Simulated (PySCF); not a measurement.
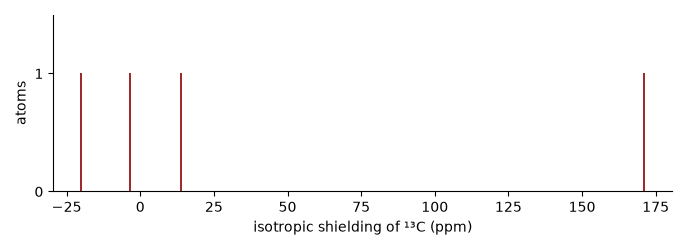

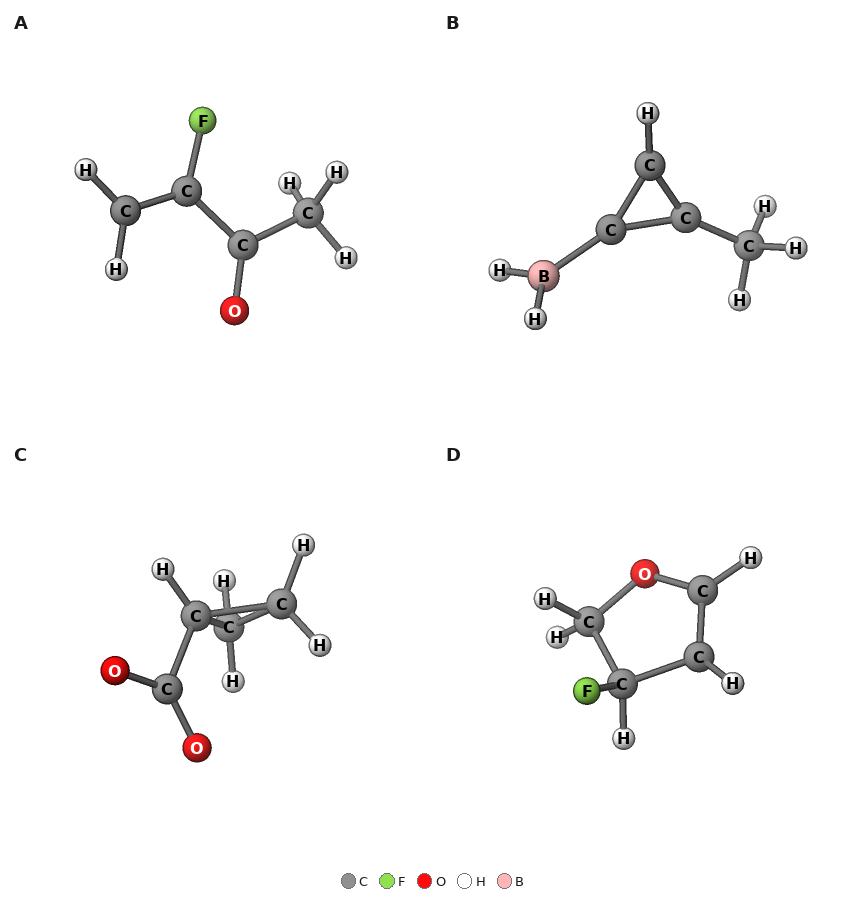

The sticks are computed shieldings of one of the molecules, for one fixed geometry (GFN2-xTB) with near-equal lines merged to their mean. Low shielding means a high chemical shift. Method: GIAO PBE0/pcSseg-1 NMR shielding, non-relativistic, gas phase (PySCF 2.14.0).

### Match the spectrum to a structure.

B, `Bc1c[c+]1C`. Its 4 C atoms give lines at −20.0, −3.3, 13.9, 171.0 ppm.

The geometry is semi-empirical. Around B such bond lengths and angles can be off by a tenth of an ångström or more and by several degrees, and values that hang on the shape move with them.

Time and hardware: 4 timed runs behind this (PBE0/pcSseg-1 NMR shielding; inputs of 11 atoms) took 7.4 to 12 s of wall time each, on one thread (processor not recorded).
